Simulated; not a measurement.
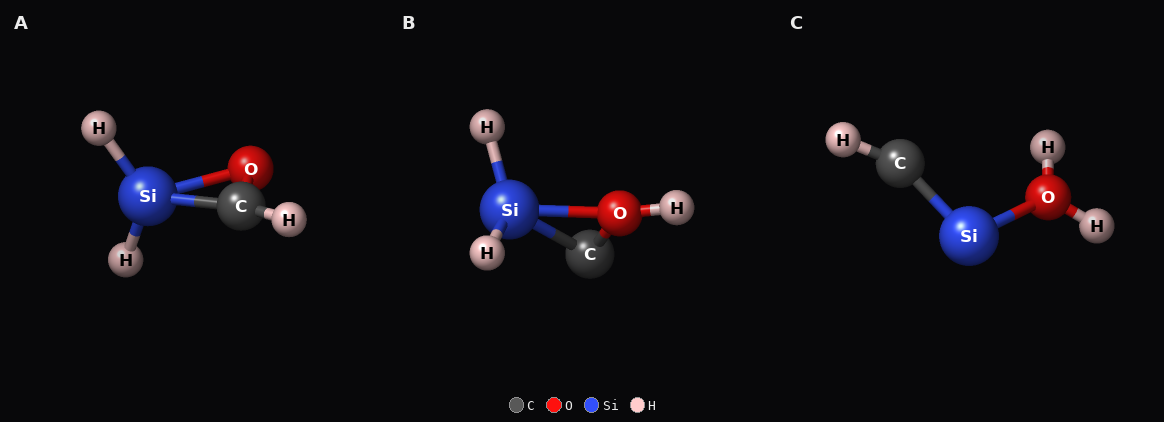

3 stationary structures of one formula. State: charge +1, singlet. Geometries: PBE0-D4/def2-TZVP. Electronic energies: RHF-CCSD(T) (frozen core)/def2-TZVPP, without zero-point energy. No frequency run is at hand to confirm each as a minimum.

> Which structure is the most stable?

A is lowest (Cs); C lies 2.055 eV above it (Cs), B lies 2.795 eV above it (Cs).

Timing: 3 timed runs behind this (CCSD(T)/def2-TZVPP; inputs of 6 atoms) took 31 to 83 s of wall time each, on 2 threads of AMD EPYC. The hosts were shared, and the program was a development build.
